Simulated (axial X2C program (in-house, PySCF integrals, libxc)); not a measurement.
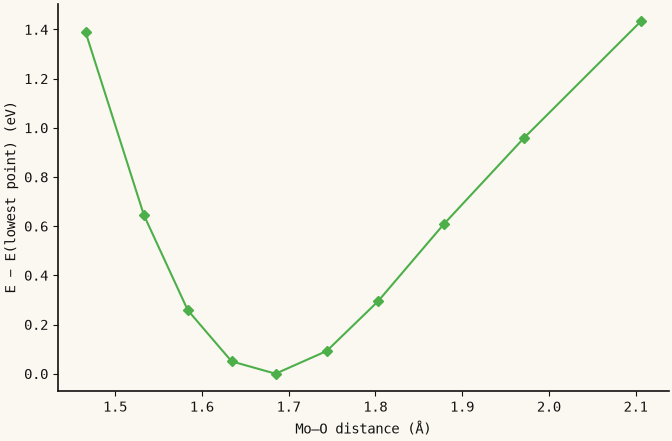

Figure 1. Energy at 10 bond lengths, for one set of occupations held fixed; the line joins the points. A polynomial of degree 6 through 9 points gives rₑ = 1.678 Å, ωₑ = 1001 cm⁻¹, ωₑxₑ = 12 cm⁻¹ and Bₑ = 0.4356 cm⁻¹. The minimum lies 4.36 eV below Mo + O, each computed as one determinant at the same level.

Relativistic diatomic calculation for MoO

MoO, single determinant with Ω = 1. Computed at this level: BHandHLYP, two-component X2C with atomic mean-field Coulomb and Gaunt terms, Mo dyall-cv3z, O dyall-av3z (cores contracted) (axial X2C program (in-house, PySCF integrals, libxc)).

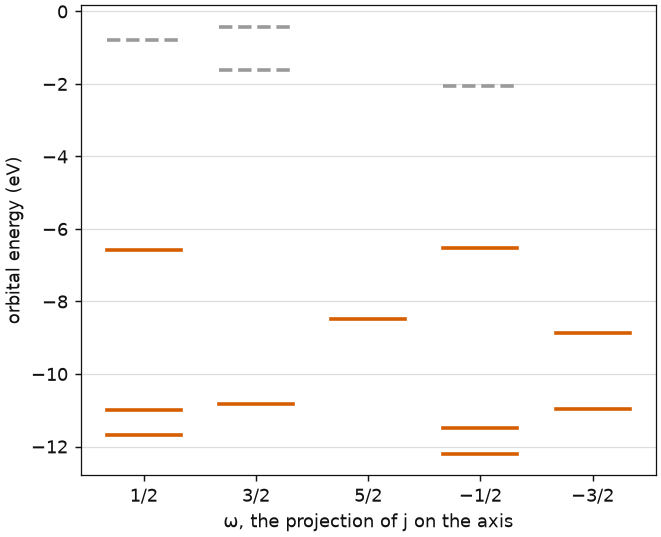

Figure 2. Orbital energies near the frontier at 1.69 Å, filled (solid) and empty (dashed). The highest filled spinor (−1/2; 52 % Mo d, 25 % O p) lies at −6.52 eV, the lowest empty one (−1/2; 70 % Mo s, 12 % Mo p) at −2.06 eV.

Input and output of the run follow.

## The input
```
{"zs": [42, 8], "q": 0, "bas": ["dyall-cv3z", "dyall-av3z"], "levels": ["PBE0", "HF", "BHandHLYP"], "cc": true, "r0": 1.78, "thr": -2.0, "nmax": 110, "npts": 10, "nst": 2, "ntry": 8}
```

The line is the task of a batch: nuclear charges, charge, bases, the levels to run, a first guess of the distance and further settings. This report covers BHandHLYP with spin-orbit coupling. The log is that of the reference distance 1.685 Å.

The run was one of a batch that the task file lists, launched with:
```bash
python <driver script> task.json out
```

## Log
```
two-component X2C + atomic mean field  BHandHLYP
basis functions 208  fitting functions 965  grid points 5072
iter        total energy     max residual
   1      -4122.061439307     8.22e-02
   2      -4122.061890920     1.21e-02
   3      -4122.050161995     2.89e-02
   4      -4122.064554062     9.53e-04
   5      -4122.064570601     3.85e-04
   6      -4122.064574293     1.40e-04
   7      -4122.064576052     8.60e-05
   8      -4122.064577411     5.94e-05
   9      -4122.064578068     4.37e-05
  10      -4122.064578275     3.79e-05
  11      -4122.064578715     2.17e-05
  12      -4122.064578931     7.96e-06
  13      -4122.064578960     5.11e-06
  14      -4122.064578966     1.96e-06
  15      -4122.064578967     1.18e-06
converged
one-electron -5892.51106559  Coulomb 1800.08631572  exact exchange -65.35535156  xc functional -67.90278374  nuclear repulsion 105.52139043  atomic mean-field constant -1.90308423
```

## The points of the curve

| R (Å) | E (hartree) | dipole (D; origin at the first atom, positive when the second is positive) | highest filled (eV) | lowest empty (eV) |
| --- | --- | --- | --- | --- |
| 1.466 | −4122.013517 | −0.54 | −5.59 | −1.49 |
| 1.533 | −4122.040889 | −1.93 | −5.80 | −1.83 |
| 1.584 | −4122.055100 | −2.74 | −6.04 | −1.97 |
| 1.634 | −4122.062738 | −3.27 | −6.29 | −2.01 |
| 1.685 | −4122.064579 | −3.76 | −6.52 | −2.06 |
| 1.744 | −4122.061183 | −4.27 | −6.68 | −2.10 |
| 1.803 | −4122.053776 | −4.66 | −6.74 | −2.12 |
| 1.879 | −4122.042251 | −4.77 | −6.71 | −2.04 |
| 1.971 | −4122.029344 | −4.81 | −6.66 | −1.96 |
| 2.106 | −4122.011890 | −5.16 | −6.71 | −1.95 |

## Key numbers

| quantity | value |
| --- | --- |
| outcome | converged |
| bond length rₑ | 1.678 Å |
| ωₑ | 1001 cm⁻¹ |
| energy at the minimum | −4122.06465 hartree |
| depth below the fragments | 4.36 eV |
| hardware | 1 thread of Arm Neoverse V2, 24 GiB of memory available, shared host |
| wall time | 17 s |
| peak memory | 1.9 GiB |
